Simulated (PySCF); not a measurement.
C₆H₄F₃N (SMILES N#CC(F)=C1CC(F)(F)C1)

```json
{"atom": "N", "x (Å)": "2.9457", "y (Å)": "-1.2954", "z (Å)": "-1.5044"}
{"atom": "C", "x (Å)": "2.3597", "y (Å)": "-0.8621", "z (Å)": "-0.6216"}
{"atom": "C", "x (Å)": "1.5165", "y (Å)": "-0.2967", "z (Å)": "0.3371"}
{"atom": "F", "x (Å)": "1.8278", "y (Å)": "0.7863", "z (Å)": "1.1188"}
{"atom": "C", "x (Å)": "0.2361", "y (Å)": "-0.7410", "z (Å)": "0.5017"}
{"atom": "C", "x (Å)": "-0.7680", "y (Å)": "0.0488", "z (Å)": "1.4216"}
{"atom": "C", "x (Å)": "-1.7598", "y (Å)": "-0.2239", "z (Å)": "0.3469"}
{"atom": "F", "x (Å)": "-1.7005", "y (Å)": "0.7136", "z (Å)": "-0.7043"}
{"atom": "F", "x (Å)": "-3.0666", "y (Å)": "-0.4261", "z (Å)": "0.5966"}
{"atom": "C", "x (Å)": "-0.9477", "y (Å)": "-1.4693", "z (Å)": "-0.2107"}
{"atom": "H", "x (Å)": "-0.6777", "y (Å)": "1.1140", "z (Å)": "1.6161"}
{"atom": "H", "x (Å)": "-1.0831", "y (Å)": "-0.3954", "z (Å)": "2.3775"}
{"atom": "H", "x (Å)": "-1.2009", "y (Å)": "-2.4240", "z (Å)": "0.3376"}
{"atom": "H", "x (Å)": "-0.9844", "y (Å)": "-1.4061", "z (Å)": "-1.2665"}
```

Geometry: GFN2-xTB, MD frame at 250 fs, 400 K.

These are results of PBE0/pcSseg-1, SCF density, gas phase, non-relativistic in PySCF 2.14.0, not measurements.

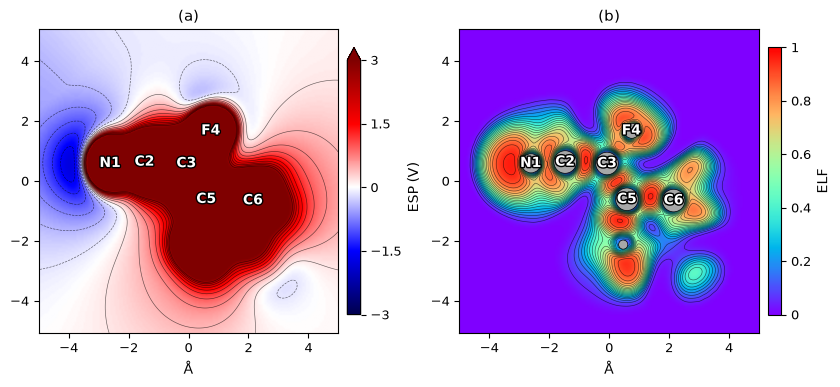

Figure 1. (a) electrostatic potential; (b) electron localisation function on the plane of atoms C2, C3 and C5. Grey discs cover the atomic cores in the ELF map.

### Read the bonding off the picture.

- The section cuts through N, C and F sites.
- C–N (1.14 Å): the ELF peaks at about 0.85 between the atoms: a multiple bond.
- C–F (1.37 Å): the ELF peaks at about 0.85 between the atoms, as expected for a shared but strongly polarised pair.
- C–C (1.37 Å): the ELF peaks at about 0.95 between the atoms, as expected for localised, covalent bonding.
- C–C (1.57 Å): the ELF peaks at about 0.95 between the atoms: a covalent bond.
- The ELF also peaks beside N1 and F4, away from the bonds: lone-pair regions.
- In this plane, outside the dense part of the molecule, the potential is most negative (−1.8 V) near N1.

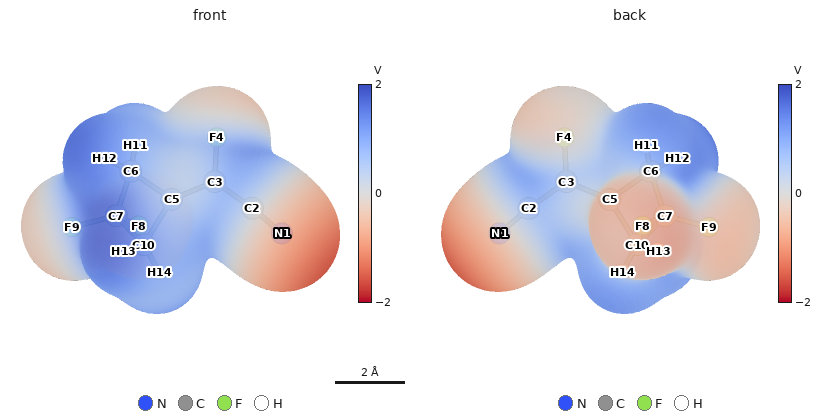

Figure 2. The molecular electrostatic potential painted on the density surface at 0.002 e/bohr³, seen from the front and from behind; red is negative and blue positive.

### Where is the surface potential most negative and most positive?

The most negative region (about −1.5 V) lies over N1, the most positive (about +1.6 V) over the C and H atoms. N1 is a likely acceptor of a hydrogen bond.

### How polar is the molecule by this calculation?

Its dipole moment is 3.31 D.

Run time: the PBE0/pcSseg-1 NMR shielding run behind this (14 atoms in its input) took 34 s of wall time on one thread of Intel Xeon Platinum 8488C, with a peak memory of 0.83 GiB. The host was shared with other jobs.
